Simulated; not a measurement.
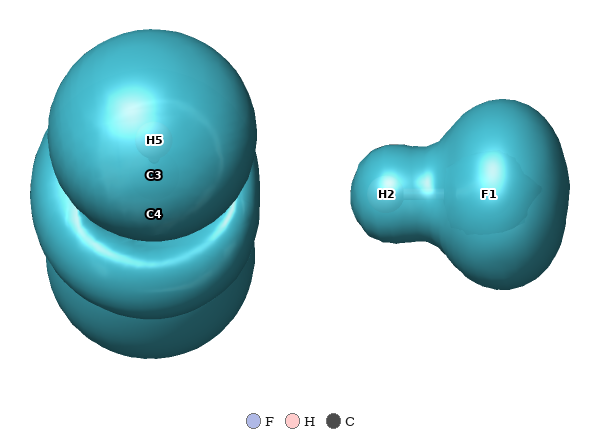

*HF···C$_{2}$H$_{2}$ (SMILES F.C#C). Isosurface of the electron localisation function at 0.75 (cyan), seen from one side. Core shells and regions of very low density are left out.*

Geometry: PBE0-D4/def2-TZVP.

These are results of RKS PBE0-D4/def2-TZVPPD, not measurements.

Input file:

```
crystal:
  periodic: [false, false, false]
  atoms:
    - {symbol: F, position_ang: [0.072089, -0.315039, -2.143629]}
    - {symbol: H, position_ang: [0.040814, -0.180662, -1.222505]}
    - {symbol: C, position_ang: [0.169247, 0.684066, 0.761122]}
    - {symbol: C, position_ang: [-0.225449, -0.437312, 0.914571]}
    - {symbol: H, position_ang: [0.520020, 1.682429, 0.631920]}
    - {symbol: H, position_ang: [-0.576720, -1.433483, 1.058520]}
basis:
  gaussian: {orbitals: "def2-TZVPPD.json"}
hamiltonian: {xc: pbe0, dispersion: d4}
output: {orbitals: {seedname: orbitals}}
```

Command:

```sh
dft run in.yaml --threads 2 --pin off --events-out ev --progress --plain --max-ram 5222MiB
```

**Where are the electrons localised?**

The surface consists of one region between bonded C–C atoms (shared pairs), two regions around hydrogen nuclei and one joined region spread over several atoms (F, H), in which their bonds and any lone pairs are merged.

Values along some short contacts:
C3···H2 (2.17 Å): the ELF dips to about 0.15 between them. C–C (1.20 Å): the ELF peaks at about 0.85 between the atoms (a short, multiple covalent bond).

Cost: the PBE0-D4/def2-TZVPPD run behind this (6 atoms in its input) needed 1.4 s of wall time on 2 threads of Arm Neoverse V1. The host was shared with other jobs. The program was a development build.
